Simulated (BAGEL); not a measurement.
# HF/cc-pVDZ (density fitting with qzvpp-jkfit) run of CH6BNO (SMILES NCBO)

Aim: the energy change on altering one bond length of CH6BNO at HF/cc-pVDZ (density fitting with qzvpp-jkfit), from 2 runs. 

Program for the calculation: BAGEL 1.2.2.

1 further run of the same task is left out (set aside as unsound or not needed).

## Step 1: Starting point

The species is CH6BNO (10 atoms), meant as a singlet with charge 0. As SMILES, `NCBO`. The coordinates come from a PBE0-D4/def2-TZVP relaxation. This is a higher conformer, about 21 kJ/mol above the lowest found by a separate search.

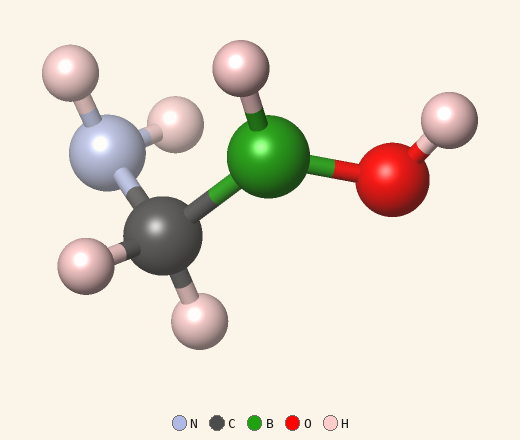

Viewed from a chosen angle; nitrogen light blue, carbon dark grey, boron green, oxygen red, hydrogen pink.

## Step 2: The energy at HF/cc-pVDZ (density fitting with qzvpp-jkfit)

input.json reads:

```json
{ "bagel" : [

{
  "title" : "molecule",
  "basis" : "cc-pvdz.json",
  "df_basis" : "qzvpp-jkfit",
  "angstrom" : true,
  "geometry" : [
    { "atom" : "N", "xyz" : [   -1.414000,   -0.250000,   -0.623800 ] },
    { "atom" : "C", "xyz" : [   -0.269700,   -0.840100,    0.108200 ] },
    { "atom" : "B", "xyz" : [    0.693000,    0.337600,    0.484300 ] },
    { "atom" : "O", "xyz" : [    1.835400,    0.517600,   -0.226100 ] },
    { "atom" : "H", "xyz" : [   -1.090500,    0.234300,   -1.453200 ] },
    { "atom" : "H", "xyz" : [   -1.888600,    0.437000,   -0.048900 ] },
    { "atom" : "H", "xyz" : [    0.199100,   -1.587200,   -0.538100 ] },
    { "atom" : "H", "xyz" : [   -0.666000,   -1.375000,    0.975500 ] },
    { "atom" : "H", "xyz" : [    0.378300,    1.154100,    1.316700 ] },
    { "atom" : "H", "xyz" : [    2.306200,    1.320700,    0.008300 ] }
  ]
},
{ "title" : "hf" },
{ "title" : "print", "file" : "orbitals.molden", "orbitals" : true }

]}
```

The basis set cc-pVDZ is read from a file made from the Basis Set Exchange's data (not shown).

Run with:

```sh
BAGEL_NUM_THREADS=1 BAGEL input.json > input.out
```

The log of the run:

```text
* using 1 threads per process

  ===============================================================
  ===============================================================

  *** Geometry ***

  { "atom" : "N", "xyz" : [     -2.672073,     -0.472432,     -1.178811 ] },
  { "atom" : "C", "xyz" : [     -0.509659,     -1.587559,      0.204468 ] },
  { "atom" : "B", "xyz" : [      1.309580,      0.637972,      0.915194 ] },
  { "atom" : "O", "xyz" : [      3.468403,      0.978122,     -0.427267 ] },
  { "atom" : "H", "xyz" : [     -2.060746,      0.442763,     -2.746150 ] },
  { "atom" : "H", "xyz" : [     -3.568937,      0.825810,     -0.092408 ] },
  { "atom" : "H", "xyz" : [      0.376244,     -2.999373,     -1.016862 ] },
  { "atom" : "H", "xyz" : [     -1.258558,     -2.598373,      1.843428 ] },
  { "atom" : "H", "xyz" : [      0.714883,      2.180933,      2.488202 ] },
  { "atom" : "H", "xyz" : [      4.358086,      2.495761,      0.015685 ] },

  Number of auxiliary basis functions:      412

  Since a DF basis is specified, we compute 2- and 3-index integrals:
    o Being stored without compression. Storage requirement is 0.024 GB

  Number of basis functions:       86
  Number of electrons      :       32

    * METHOD: MOLECULE                             0.18

  *** RHF ***

  === Nuclear Repulsion ===
   113.7116523816

      * DIIS with orbital gradients will be used.

  === RHF iteration (cc-pvdz.json) ===
      0       -195.13176693          0.01904235           0.04
      1       -195.32436137          0.01211247           0.03
      2       -195.40417287          0.00170217           0.03
      3       -195.40622147          0.00055200           0.03
      4       -195.40639456          0.00013748           0.03
      5       -195.40641062          0.00004459           0.03
      6       -195.40641275          0.00001959           0.03
      7       -195.40641333          0.00000593           0.03
      8       -195.40641338          0.00000193           0.03
      9       -195.40641339          0.00000071           0.03
     10       -195.40641339          0.00000021           0.03
     11       -195.40641339          0.00000009           0.03
     12       -195.40641339          0.00000003           0.03
     13       -195.40641339          0.00000001           0.03
     14       -195.40641339          0.00000000           0.04
    * SCF iteration converged.

    * Permanent dipole moment:
           (   -0.418912,    -0.791209,    -0.308275) a.u.

    * METHOD: HF                                   0.62

    * METHOD: PRINT                                0.01

  ===============================================================
```

Wall time 0.95 s (1 thread of Intel Xeon 6975P-C (Granite Rapids), shared host); peak memory 0.1 GiB.

## Step 3: The distorted shape, same level

calc.json reads:

```json
{ "bagel" : [

{
  "title" : "molecule",
  "basis" : "cc-pvdz.json",
  "df_basis" : "qzvpp-jkfit",
  "angstrom" : true,
  "geometry" : [
    { "atom" : "N", "xyz" : [   -1.462531,   -0.322655,   -0.499374 ] },
    { "atom" : "C", "xyz" : [   -0.318231,   -0.912755,    0.232626 ] },
    { "atom" : "B", "xyz" : [    0.644469,    0.264945,    0.608726 ] },
    { "atom" : "O", "xyz" : [    1.786869,    0.444945,   -0.101674 ] },
    { "atom" : "H", "xyz" : [   -1.090500,    0.234300,   -1.453200 ] },
    { "atom" : "H", "xyz" : [   -1.937131,    0.364345,    0.075526 ] },
    { "atom" : "H", "xyz" : [    0.150569,   -1.659855,   -0.413674 ] },
    { "atom" : "H", "xyz" : [   -0.714531,   -1.447655,    1.099926 ] },
    { "atom" : "H", "xyz" : [    0.329769,    1.081445,    1.441126 ] },
    { "atom" : "H", "xyz" : [    2.257669,    1.248045,    0.132726 ] }
  ]
},
{
  "title" : "hf"
},
{
  "title" : "print",
  "file" : "orbitals.molden",
  "orbitals" : true
}

]}
```

The basis set cc-pVDZ is read from a file made from the Basis Set Exchange's data (not shown).

Run with:

```sh
BAGEL_NUM_THREADS=1 BAGEL calc.json > calc.out
```

The log of the run:

```text
* using 1 threads per process

  ===============================================================
  ===============================================================

  *** Geometry ***

  { "atom" : "N", "xyz" : [     -2.763783,     -0.609730,     -0.943680 ] },
  { "atom" : "C", "xyz" : [     -0.601369,     -1.724857,      0.439599 ] },
  { "atom" : "B", "xyz" : [      1.217870,      0.500673,      1.150325 ] },
  { "atom" : "O", "xyz" : [      3.376693,      0.840824,     -0.192136 ] },
  { "atom" : "H", "xyz" : [     -2.060746,      0.442763,     -2.746150 ] },
  { "atom" : "H", "xyz" : [     -3.660647,      0.688512,      0.142723 ] },
  { "atom" : "H", "xyz" : [      0.284534,     -3.136671,     -0.781731 ] },
  { "atom" : "H", "xyz" : [     -1.350268,     -2.735671,      2.078559 ] },
  { "atom" : "H", "xyz" : [      0.623173,      2.043635,      2.723333 ] },
  { "atom" : "H", "xyz" : [      4.266376,      2.358463,      0.250816 ] },

  Number of auxiliary basis functions:      412

  Since a DF basis is specified, we compute 2- and 3-index integrals:
    o Being stored without compression. Storage requirement is 0.024 GB

  Number of basis functions:       86
  Number of electrons      :       32

    * METHOD: MOLECULE                             0.16

  *** RHF ***

  === Nuclear Repulsion ===
   113.0906418880

      * DIIS with orbital gradients will be used.

  === RHF iteration (cc-pvdz.json) ===
      0       -195.11586899          0.01876818           0.05
      1       -195.30611578          0.01215517           0.05
      2       -195.38755788          0.00171591           0.04
      3       -195.38978477          0.00051708           0.03
      4       -195.38995096          0.00014635           0.04
      5       -195.38997176          0.00005137           0.04
      6       -195.38997495          0.00002344           0.04
      7       -195.38997579          0.00000714           0.04
      8       -195.38997586          0.00000245           0.04
      9       -195.38997587          0.00000094           0.04
     10       -195.38997587          0.00000029           0.04
     11       -195.38997587          0.00000013           0.04
     12       -195.38997587          0.00000005           0.04
     13       -195.38997587          0.00000002           0.04
     14       -195.38997587          0.00000001           0.04
    * SCF iteration converged.

    * Permanent dipole moment:
           (   -0.423576,    -0.783041,    -0.321178) a.u.

    * METHOD: HF                                   0.72

    * METHOD: PRINT                                0.01

  ===============================================================
```

Run time: 1.1 s. Hardware: 1 thread of Intel Xeon 6975P-C (Granite Rapids), shared host; peak memory 0.1 GiB.

## Step 4: Outcome

At HF/cc-pVDZ (density fitting with qzvpp-jkfit):

| quantity | value |
| --- | --- |
| first shape: total energy | -195.40641 Eh |
| first shape: dipole moment | 2.41 D |
| first shape: HOMO energy | -9.95 eV |
| first shape: LUMO energy | 3.91 eV |
| first shape: HOMO–LUMO gap | 13.86 eV |
| distorted shape: total energy | -195.38998 Eh |
| distorted shape: dipole moment | 2.41 D |
| distorted shape: HOMO energy | -9.92 eV |
| distorted shape: LUMO energy | 3.90 eV |
| distorted shape: HOMO–LUMO gap | 13.82 eV |
| energy change with the N1–H5 bond stretched from 1.013 to 1.165 Å | 0.447 eV |

**Reading.** With the N1–H5 bond stretched from 1.013 to 1.165 Å the energy rises by 0.45 eV (10.3 kcal/mol). The first shape isn't relaxed at this level, so the change isn't measured from a minimum.
